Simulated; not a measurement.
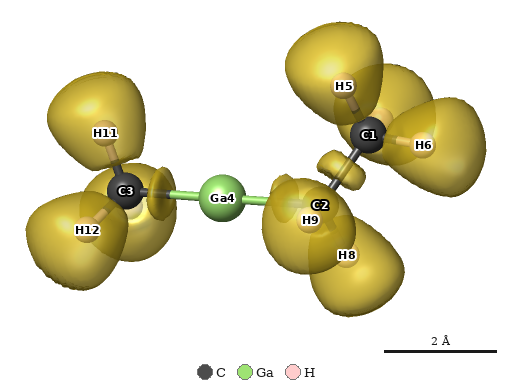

Figure 1: C3H8Ga (SMILES C[CH2][Ga+][CH3]) (charge +1). Isosurface of the ELF at 0.8 (yellow), seen at a tilt. Core shells and regions of very low density are left out.

Geometry: PBE-D3(BJ)/def2-SVP.

Theory: isolated molecule in a Gaussian basis; Kohn-Sham density functional theory, functional PBE0.

```json
{"atom": "C", "x (Å)": "2.0026", "y (Å)": "0.3505", "z (Å)": "1.1346"}
{"atom": "C", "x (Å)": "0.8327", "y (Å)": "-0.3672", "z (Å)": "0.4423"}
{"atom": "C", "x (Å)": "-2.5559", "y (Å)": "1.5000", "z (Å)": "0.6326"}
{"atom": "Ga", "x (Å)": "-0.8717", "y (Å)": "0.5666", "z (Å)": "0.5357"}
{"atom": "H", "x (Å)": "1.8387", "y (Å)": "0.4844", "z (Å)": "2.2214"}
{"atom": "H", "x (Å)": "2.9144", "y (Å)": "-0.2695", "z (Å)": "1.0167"}
{"atom": "H", "x (Å)": "2.2220", "y (Å)": "1.3394", "z (Å)": "0.6875"}
{"atom": "H", "x (Å)": "1.0100", "y (Å)": "-0.5224", "z (Å)": "-0.6456"}
{"atom": "H", "x (Å)": "0.6291", "y (Å)": "-1.3711", "z (Å)": "0.8778"}
{"atom": "H", "x (Å)": "-2.6193", "y (Å)": "2.2262", "z (Å)": "-0.2038"}
{"atom": "H", "x (Å)": "-2.6207", "y (Å)": "2.0364", "z (Å)": "1.6017"}
{"atom": "H", "x (Å)": "-3.3836", "y (Å)": "0.7651", "z (Å)": "0.5550"}
```

### What do the ELF domains correspond to?

The ELF exceeds this value in one region between bonded C–C atoms (shared pairs), eight regions around hydrogen nuclei and two lobes of the valence shell of C pointing towards Ga (polar bonds). Profiles from the grid: C–C (1.54 Å): the ELF peaks at about 0.95 between the atoms; localised, covalent bonding. C–Ga (1.93 Å): the ELF peaks at about 0.90 in the valence shell of C, 0.7 Å from its nucleus, and is about 0.60 at the midpoint.

The run behind this (12 atoms in its input) took 9.3 s on 2 threads of Intel Xeon at 2.7 GHz. Command: `dft run input.yaml --threads 2 --pin off --max-ram 4350MiB --events-out events.jsonl --progress --plain --runs-dir runs`. The host was shared, and the program was a development build.
